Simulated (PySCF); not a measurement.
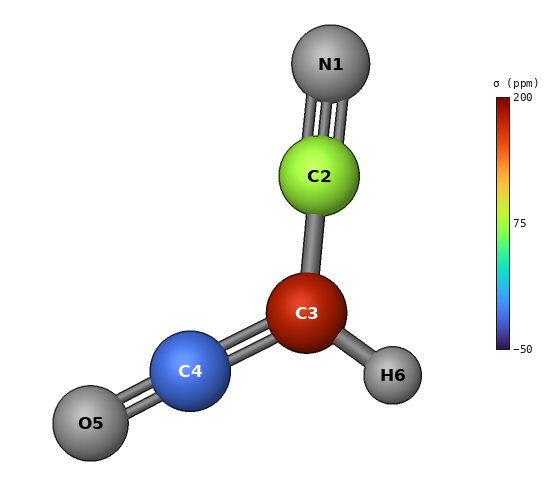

Atoms are coloured by their isotropic NMR shieldings (C only, the others grey). Computed geometry: PBE0-D3(BJ)/def2-SVP optimisation. No frequency run is at hand to confirm it as a minimum. Level of theory: GIAO PBE0/pcSseg-1 NMR shielding, non-relativistic, gas phase (PySCF 2.14.0).

List the isotropic NMR shieldings of the C atoms.

| atom | σ (ppm) |
| --- | --- |
| C2 | 74.6 |
| C3 | 177.3 |
| C4 | −14.5 |

Cost: the PBE0/pcSseg-1 NMR shielding run behind this (6 atoms in its input) took 4.2 s (wall time) on one thread (processor not recorded).
